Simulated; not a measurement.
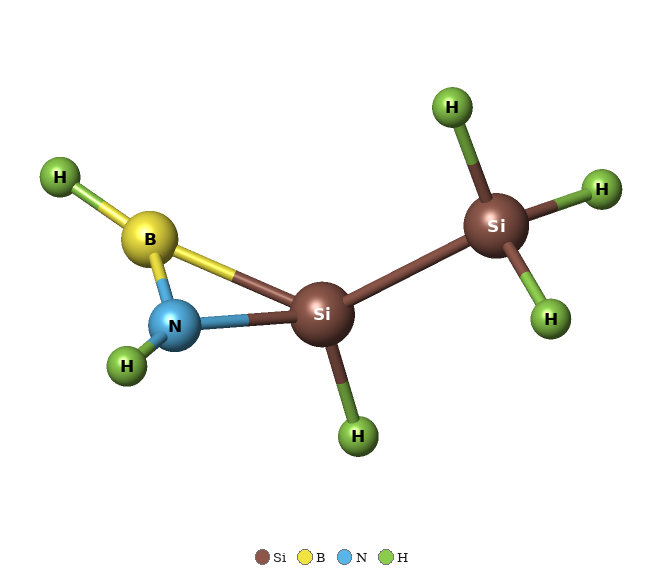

Sticks follow a distance rule. Harmonic vibrations computed with RKS PBE0-D4/def2-TZVP at a stationary point of the same level.

Question: Minimum or transition state?

Answer: A minimum: no imaginary frequency, and the lowest mode lies at 83 cm⁻¹.

Question: How many vibrational modes are there, and where do they lie?

Answer: 24 modes: 83, 143, 168, 404, 472, 511, 558, 619, 654, 734, 789, 831, 857, 887, 933, 940, 1040, 1363, 2186, 2207, 2216, 2225, 2704, 3597 cm⁻¹.

Timing: the PBE0-D4/def2-TZVP vibrational analysis behind this (10 atoms in its input) took 3.1 min on 2 threads of Arm Neoverse V1. The host was shared, so the time is rough. The program was a development build.
